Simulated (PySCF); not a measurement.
Run report: C3H9GeN, geometry relaxation

System: C3H9GeN, SMILES C=NC[CH2][GeH3].
Method: PBE0-D3(BJ)/def2-SVP geometry optimisation, gas phase (PySCF 2.14.0).

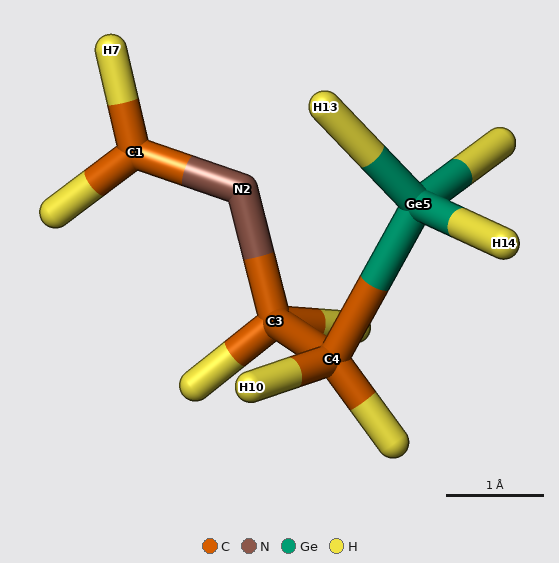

The structure as given in the input (stick view, seen at a tilt; atoms are numbered from 1 in the order of the input). Sticks mark near contacts. Bond lengths as drawn: C–C 1.57 Å, C–Ge 1.96 Å, C–H 1.08 to 1.11 Å, C–N 1.22 to 1.42 Å and Ge–H 1.47 to 1.51 Å.

### Summary

| quantity | value |
| --- | --- |
| outcome | converged |
| total energy | −2250.598499 hartree |
| dipole moment | 2.19 D |
| point group | C1 |
| hardware | 1 CPU thread, shared host |
| wall time | 85 s |
| peak memory | 0.51 GiB |

### Input
```
{"job": {"xc": "PBE0", "basis": "def2-SVP", "d3": "d3bj", "grid": 1, "shake": 0.01, "kind": "geom"}, "charge": 0, "multiplicity": 1}
C     -2.028170     0.629370    -0.257500
N     -0.941950     0.079570    -0.275420
C     -0.601740    -0.888050     0.707340
C      0.779120    -0.416440     1.294090
Ge     1.724080     0.451810    -0.192830
H     -2.841230     0.447400     0.464530
H     -2.250870     1.395700    -1.016010
H     -0.409460    -1.823570     0.178950
H     -1.362560    -1.029360     1.498880
H      0.567790     0.301650     2.104810
H      1.289270    -1.255570     1.736300
H      1.672570    -0.344570    -1.426600
H      1.229550     1.856740    -0.460600
H      3.166440     0.580250     0.196350
```

The first line tells a small driver script what to run in PySCF; the rest is the geometry in Å.

Launch command:
```bash
OMP_NUM_THREADS=1 python <driver script> task.json out
```

### Output
```
step   0  E = -2250.58620492  max force = 0.062380
step   1  E = -2250.59656570  max force = 0.015946
step   2  E = -2250.59796277  max force = 0.007572
step   3  E = -2250.59824369  max force = 0.002292
step   4  E = -2250.59830559  max force = 0.003670
step   5  E = -2250.59839402  max force = 0.001203
step   6  E = -2250.59845416  max force = 0.000576
step   7  E = -2250.59847662  max force = 0.000817
step   8  E = -2250.59849387  max force = 0.000241
step   9  E = -2250.59849869  max force = 0.000162
optimisation converged
```

### Trajectory as extended XYZ (Å, eV, eV/Å), 8 of the 10 frames kept, from step=0 to step=9
```
14
Properties=species:S:1:pos:R:3:forces:R:3 step=0 energy=-61241.56999
C    -2.0282    0.6294   -0.2575   -3.2077   2.1414  -0.5023
N    -0.9419    0.0796   -0.2754    2.2962  -1.5858  -0.1573
C    -0.6017   -0.8881    0.7073    1.5591   0.3806   0.6680
C     0.7791   -0.4164    1.2941   -1.7374   0.1443  -0.3466
Ge    1.7241    0.4518   -0.1928   -0.1149   0.4212   0.9684
H    -2.8412    0.4474    0.4645   -0.0507  -0.2151   0.2816
H    -2.2509    1.3957   -1.0160   -0.0599   0.0474  -0.0364
H    -0.4095   -1.8236    0.1789   -0.1541  -0.4542  -0.0780
H    -1.3626   -1.0294    1.4989   -0.0842  -0.0990  -0.0860
H     0.5678    0.3016    2.1048    0.2273   0.1103  -0.1089
H     1.2893   -1.2556    1.7363    0.6137  -0.5596   0.2467
H     1.6726   -0.3446   -1.4266   -0.0816  -0.8118  -1.1045
H     1.2295    1.8567   -0.4606   -0.1658   0.4105  -0.0256
H     3.1664    0.5803    0.1963    0.9600   0.0697   0.2808
14
Properties=species:S:1:pos:R:3:forces:R:3 step=1 energy=-61241.85193
C    -2.1550    0.6307   -0.2601    0.1745  -0.1299   0.0760
N    -1.0201    0.0787   -0.3065   -0.2808   0.2069  -0.1381
C    -0.6029   -0.8593    0.6977    0.5804   0.2701   0.0423
C     0.7686   -0.4037    1.2577   -0.8200  -0.1405  -0.1317
Ge    1.8241    0.4487   -0.1732    0.1221   0.0235   0.2004
H    -2.9034    0.4234    0.5271   -0.0399  -0.0447   0.0989
H    -2.4380    1.3624   -1.0281    0.0206   0.0105  -0.0646
H    -0.4452   -1.8188    0.1788   -0.1410  -0.1138   0.0595
H    -1.3511   -0.9899    1.5069    0.0119  -0.1265  -0.0498
H     0.5841    0.3332    2.0556    0.1991   0.0680  -0.0013
H     1.2865   -1.2626    1.7072    0.1445   0.0518   0.0016
H     1.7914   -0.3783   -1.4578   -0.0200  -0.1097  -0.1385
H     1.3602    1.8846   -0.4427   -0.0520   0.0561  -0.0203
H     3.2933    0.5358    0.2891    0.1006  -0.0219   0.0653
14
Properties=species:S:1:pos:R:3:forces:R:3 step=3 energy=-61241.89758
C    -2.2494    0.6058   -0.1975   -0.0602   0.1179  -0.0848
N    -1.0910    0.1282   -0.3343    0.0040  -0.0198   0.0973
C    -0.6013   -0.8149    0.6382   -0.0623  -0.0771   0.0277
C     0.7338   -0.3564    1.2056    0.0837   0.0276   0.0111
Ge    1.9145    0.4250   -0.1630    0.0423  -0.0051  -0.0056
H    -2.9392    0.3337    0.6282    0.0689  -0.0232   0.0060
H    -2.6155    1.3407   -0.9286   -0.0390  -0.0125  -0.0104
H    -0.4558   -1.7763    0.1148    0.0152   0.0179  -0.0371
H    -1.3369   -0.9971    1.4503    0.0010  -0.0365  -0.0032
H     0.5851    0.4105    1.9831   -0.0094   0.0141  -0.0110
H     1.2608   -1.1970    1.6821   -0.0168  -0.0046   0.0253
H     1.9319   -0.4483   -1.4321   -0.0068   0.0169   0.0126
H     1.5056    1.8658   -0.5100    0.0028  -0.0133  -0.0197
H     3.3501    0.4652    0.4148   -0.0233  -0.0022  -0.0081
14
Properties=species:S:1:pos:R:3:forces:R:3 step=4 energy=-61241.89927
C    -2.2623    0.6135   -0.1870    0.0116  -0.0669   0.0890
N    -1.1014    0.1435   -0.3321    0.0201  -0.0352  -0.0429
C    -0.6017   -0.8104    0.6276   -0.1294  -0.0077  -0.0127
C     0.7267   -0.3466    1.1993    0.1887   0.0304   0.0450
Ge    1.9282    0.4185   -0.1613   -0.0219  -0.0120  -0.0197
H    -2.9192    0.3209    0.6574   -0.0637   0.0397  -0.0307
H    -2.6595    1.3381   -0.9127    0.0294   0.0005   0.0156
H    -0.4487   -1.7633    0.0906    0.0212   0.0386  -0.0489
H    -1.3357   -1.0168    1.4364    0.0042   0.0046  -0.0049
H     0.5768    0.4267    1.9704   -0.0312   0.0067  -0.0133
H     1.2533   -1.1826    1.6852   -0.0370  -0.0070   0.0268
H     1.9556   -0.4692   -1.4199   -0.0017   0.0056   0.0062
H     1.5265    1.8535   -0.5370    0.0062   0.0004  -0.0094
H     3.3539    0.4590    0.4350    0.0035   0.0024  -0.0003
14
Properties=species:S:1:pos:R:3:forces:R:3 step=5 energy=-61241.90168
C    -2.2683    0.6133   -0.1780    0.0258  -0.0213   0.0098
N    -1.1061    0.1463   -0.3261   -0.0009  -0.0215  -0.0009
C    -0.6004   -0.8116    0.6255   -0.0555   0.0170   0.0036
C     0.7297   -0.3431    1.2009    0.0618   0.0017  -0.0047
Ge    1.9322    0.4164   -0.1631   -0.0269  -0.0093   0.0033
H    -2.9363    0.3225    0.6579   -0.0132  -0.0028   0.0008
H    -2.6594    1.3422   -0.9023    0.0105   0.0097   0.0083
H    -0.4405   -1.7568    0.0770    0.0224   0.0245  -0.0264
H    -1.3336   -1.0293    1.4318    0.0189  -0.0022   0.0075
H     0.5728    0.4323    1.9686   -0.0194   0.0085  -0.0163
H     1.2528   -1.1779    1.6927   -0.0290  -0.0020   0.0180
H     1.9618   -0.4795   -1.4151   -0.0036  -0.0045  -0.0009
H     1.5311    1.8478   -0.5526    0.0024   0.0002  -0.0016
H     3.3569    0.4622    0.4346    0.0068   0.0020  -0.0006
14
Properties=species:S:1:pos:R:3:forces:R:3 step=6 energy=-61241.90331
C    -2.2763    0.6132   -0.1619    0.0146   0.0136  -0.0026
N    -1.1115    0.1565   -0.3198   -0.0005   0.0296   0.0277
C    -0.5969   -0.8096    0.6167    0.0025  -0.0149  -0.0244
C     0.7282   -0.3320    1.2003   -0.0220  -0.0175  -0.0166
Ge    1.9381    0.4089   -0.1661   -0.0087   0.0037   0.0113
H    -2.9470    0.2986    0.6634    0.0063   0.0008   0.0122
H    -2.6661    1.3633   -0.8647   -0.0098  -0.0153  -0.0149
H    -0.4210   -1.7408    0.0495    0.0132  -0.0028   0.0025
H    -1.3267   -1.0497    1.4192    0.0108  -0.0082   0.0057
H     0.5573    0.4510    1.9571   -0.0007   0.0122  -0.0133
H     1.2425   -1.1626    1.7084   -0.0096   0.0068   0.0113
H     1.9730   -0.5091   -1.4019   -0.0039  -0.0092  -0.0015
H     1.5395    1.8319   -0.5872    0.0020  -0.0002   0.0088
H     3.3595    0.4654    0.4388    0.0057   0.0014  -0.0064
14
Properties=species:S:1:pos:R:3:forces:R:3 step=8 energy=-61241.90439
C    -2.2873    0.6141   -0.1415    0.0037   0.0026  -0.0024
N    -1.1216    0.1667   -0.3176   -0.0033  -0.0006   0.0002
C    -0.5926   -0.8085    0.6009    0.0112   0.0042  -0.0036
C     0.7221   -0.3183    1.1954   -0.0124  -0.0109  -0.0018
Ge    1.9487    0.4013   -0.1657    0.0007  -0.0020  -0.0048
H    -2.9452    0.2880    0.6898    0.0033  -0.0036   0.0025
H    -2.6926    1.3645   -0.8353   -0.0009   0.0001  -0.0011
H    -0.3982   -1.7259    0.0174   -0.0013  -0.0020   0.0052
H    -1.3174   -1.0757    1.3995   -0.0003  -0.0021   0.0010
H     0.5374    0.4766    1.9363   -0.0041   0.0056  -0.0057
H     1.2285   -1.1401    1.7252    0.0010   0.0062   0.0059
H     1.9897   -0.5407   -1.3841   -0.0003  -0.0011  -0.0003
H     1.5554    1.8160   -0.6169    0.0007   0.0052   0.0089
H     3.3657    0.4667    0.4481    0.0020  -0.0014  -0.0041
14
Properties=species:S:1:pos:R:3:forces:R:3 step=9 energy=-61241.90452
C    -2.2864    0.6122   -0.1425    0.0001  -0.0019   0.0083
N    -1.1215    0.1637   -0.3202    0.0037   0.0021  -0.0047
C    -0.5922   -0.8095    0.6001    0.0033  -0.0032   0.0001
C     0.7209   -0.3168    1.1952    0.0014  -0.0025   0.0009
Ge    1.9487    0.4018   -0.1656   -0.0007  -0.0027  -0.0049
H    -2.9413    0.2864    0.6915   -0.0038   0.0034  -0.0021
H    -2.6934    1.3624   -0.8356    0.0005  -0.0033  -0.0017
H    -0.3967   -1.7284    0.0193    0.0003  -0.0007   0.0007
H    -1.3173   -1.0757    1.3989   -0.0012  -0.0013  -0.0005
H     0.5341    0.4805    1.9330   -0.0047   0.0038  -0.0041
H     1.2271   -1.1363    1.7287    0.0012   0.0042   0.0053
H     1.9883   -0.5394   -1.3847   -0.0013   0.0029  -0.0003
H     1.5558    1.8181   -0.6128    0.0011   0.0021   0.0039
H     3.3666    0.4660    0.4463    0.0002  -0.0029  -0.0010
```

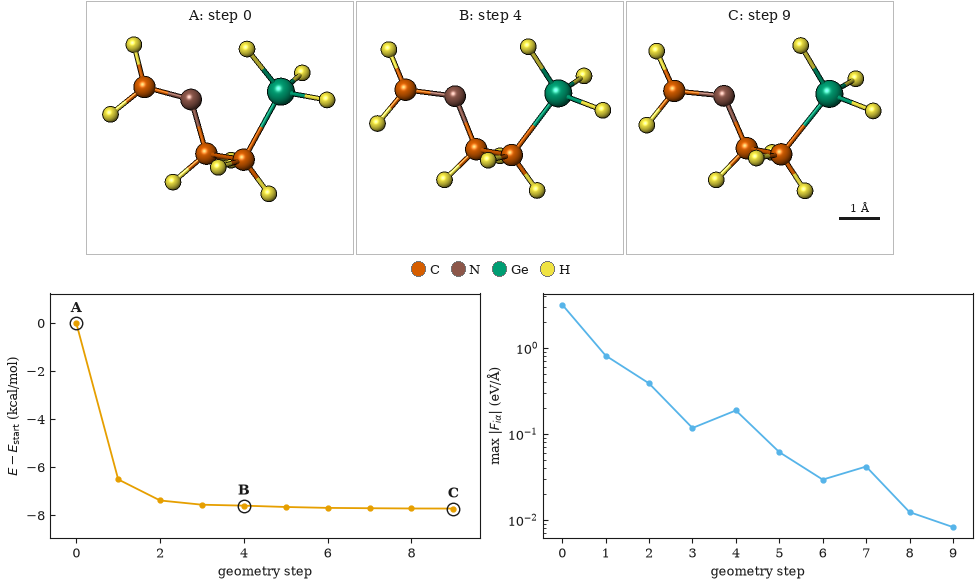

Frames of the relaxation (ball-and-stick view, seen at a tilt) above the curves, on which the letters mark them (steps are counted from 0).

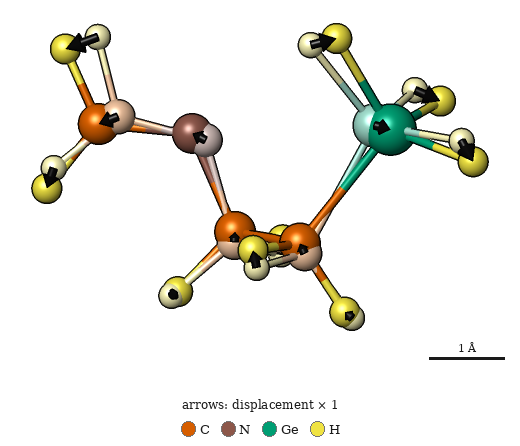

Start (faint) and end (solid) with the displacements as black arrows, at true length (ball-and-stick view, seen at a tilt). The two geometries are laid on each other by the best rigid fit. Over 9 geometry steps the energy falls by 7.71 kcal/mol. The largest force component goes from 3.2 to 0.0083 eV/Å. The atom that moves furthest after the best rigid fit is H7 (0.47 Å). Largest moves by element: H 0.47 Å, C 0.28 Å, Ge 0.23 Å, N 0.20 Å. Among the contacts that change: Ge5–H12 1.469 → 1.541 Å, C3–C4 1.573 → 1.524 Å, Ge5–H14 1.499 → 1.546 Å, C1–N2 1.218 → 1.261 Å. Among the angles that change: C3–C4–Ge5 105.8° → 112.7°, Ge5–C4–H11 115.3° → 108.7°, N2–C3–C4 105.3° → 110.4°. (Atoms are counted from 1 in the order of the input.)

Hardware used: one thread of Arm Neoverse V1. The machine was shared with other jobs.
